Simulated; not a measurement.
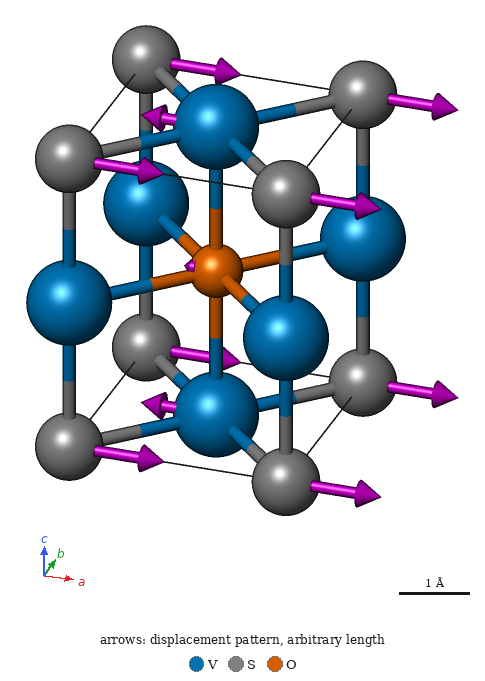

Phonons of a crystal of V2SO (a generated structure), at the zone centre. The optical levels lie at 232i, 191i (×2), 88 (×2), 211, 343 (×2), 400 cm⁻¹. One mode is drawn. The purple arrows are the displacements of the atoms (eigenvector over the root of the mass), of arbitrary overall length and sign. The picture is a ball-and-stick view of the cell of the calculation, seen from a free direction.

These are results of DFT PBE, scalar-relativistic, plane waves, PAW, not measurements. Set-up: plane-wave cutoff 420 eV; k-point mesh 12 × 12 × 10; occupations gaussian; smearing width 0.2 eV; collinear spin.

The frequencies depend somewhat on the k-mesh and the smearing.

To which level does it belong?

The level at 343 cm⁻¹. This is the E_u mode (doubly degenerate; one member of the set is drawn), optical level 5 of 6, counted from below (2 lower levels are imaginary, so the structure is unstable), infrared-active by symmetry. The V (1b) atoms hardly move; the S sublattice moves against the V (1c) and O sublattices, along a; the kinetic energy is shared as S 61 %, V 38 %, O 1 %. The crystal is a metal, so free carriers screen the infrared response.

Time and hardware: the PBE phonon run behind this needed 5.7 min (wall time) on one thread (processor not recorded). The program was a development build.
